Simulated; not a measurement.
CH2InNS: single-point calculation

The run: single-point calculation of CH2InNS (InH2(NCS)), multiplicity 3. Method and program: UKS B3LYP-D3/def2-mTZVP.

The geometry comes from this level: r2SCAN-D4/def2-SVP.

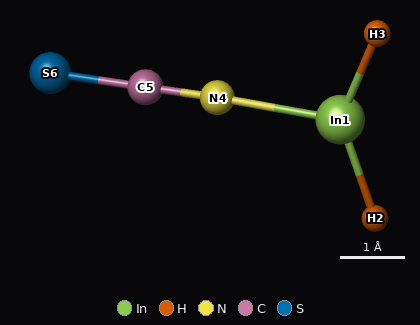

Figure 1. The structure (ball-and-stick view, seen at a tilt; atoms are numbered from 1 in the order of the input). Sticks mark near contacts.

The input:
```yaml
crystal:
  periodic: [false, false, false]
  atoms:
    - {symbol: In, position_ang: [0.743868, 1.301006, 0.005077]}
    - {symbol: H, position_ang: [2.422962, 1.015118, 0.052687]}
    - {symbol: H, position_ang: [-0.328832, 2.624114, -0.031504]}
    - {symbol: N, position_ang: [-0.301032, -0.484781, -0.020397]}
    - {symbol: C, position_ang: [-0.881773, -1.534441, -0.008945]}
    - {symbol: S, position_ang: [-1.655191, -2.921006, 0.003083]}
basis:
  gaussian: {orbitals: def2-mTZVP}
magnetization: {spin_polarized: true, initial_magnetization: 2}
hamiltonian: {xc: {name: B3LYP-D3}}
accuracy: high
scf: {omitted_lower_state_checks: [starts]}
```

Run on 4 threads of Arm Neoverse V2, 23 GiB of memory available, shared host.

Launched with:
```bash
dft run in.yaml --threads 4 --pin off --events-out ev --progress --plain --max-ram 3916MiB
```

Log:
```
Error: YAML parse error: error: line 13 column 19: hamiltonian.xc: no functional is named "B3LYP-D3"; the names, which are not case-sensitive, are SVWN5, SPW92, PBE, PBE0, PBEsol, revPBE, revPBE0, RPBE, rPW86-PBE, HSE06, wPBEh, LC-wPBE, HISS, HF, BLYP, B3LYP, B3LYP5, BHLYP, CAM-B3LYP, r2SCAN, r2SCANh, r2SCAN0, r2SCAN50, B97, wB97, wB97X, wB97X-V, B97M-V, wB97M-V, B2PLYP, B2GP-PLYP, PBE0-DH, PBE-QIDH
  --> <input>:13:19
   |
11 |   gaussian: {orbitals: def2-mTZVP}
12 | magnetization: {spin_polarized: true, initial_magnetization: 2}
13 | hamiltonian: {xc: {name: B3LYP-D3}}
   |                   ^ hamiltonian.xc: no functional is named "B3LYP-D3"; the names, which are not case-sensitive, are SVWN5, SPW92, PBE, PBE0, PBEsol, revPBE, revPBE0, RPBE, rPW86-PBE, HSE06, wPBEh, LC-wPBE, HISS, HF, BLYP, B3LYP, B3LYP5, BHLYP, CAM-B3LYP, r2SCAN, r2SCANh, r2SCAN0, r2SCAN50, B97, wB97, wB97X, wB97X-V, B97M-V, wB97M-V, B2PLYP, B2GP-PLYP, PBE0-DH, PBE-QIDH
14 | accuracy: high
15 | scf: {omitted_lower_state_checks: [starts]}
   |
```

What the run reported:

| quantity | value |
| --- | --- |
| outcome | refused by the program |

What went wrong:

A setting was made wrong on purpose: method. The program refused the input: “YAML parse error: error: line 13 column 19: hamiltonian.xc: no functional is named "B3LYP-D3" …”

Time and hardware: the run behind this (6 atoms in its input) lasted 0.05 s of wall time on 4 threads of Arm Neoverse V2. The machine was shared with other jobs. The program was a development build.
